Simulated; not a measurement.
# B on Pt(110): the work function

The potential energy of an electron, averaged over planes parallel to the surface, for a clean slab of Pt(110) and one with B on its upper face (PBE). Zero is each slab's Fermi level.

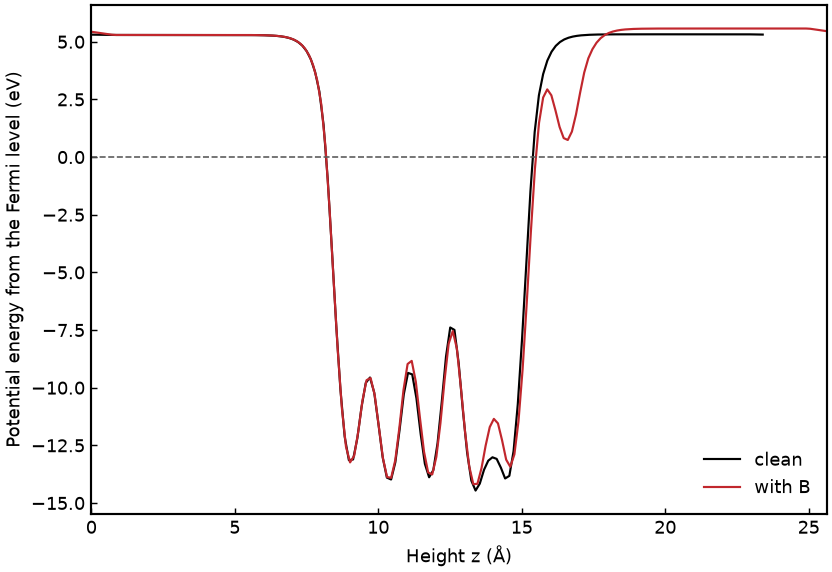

There is one B atom to 21.7 Å² of surface. B raises the work function of the covered face from 5.32 to 5.57 eV; the bare lower face of the same slab stays at 5.29 eV. A rise means that the layer carries a dipole with its negative end outwards, of 0.03 e Å for each adsorbate. The slopes at the cell's edges are the counter-step of the dipole correction.

Values given without a source come from calculations.

Wall times of the underlying runs (PBE, cutoff 420 eV), all on 4 threads of Arm Neoverse V1, shared host:

| run | formula | atoms | k-mesh | wall time |
| --- | --- | --- | --- | --- |
| relaxation of atoms | Pt | 5 | 8×11×1 | 39 s |
| relaxation of atoms and DOS | BPt10 | 22 | 4×6×1 | 11 min |
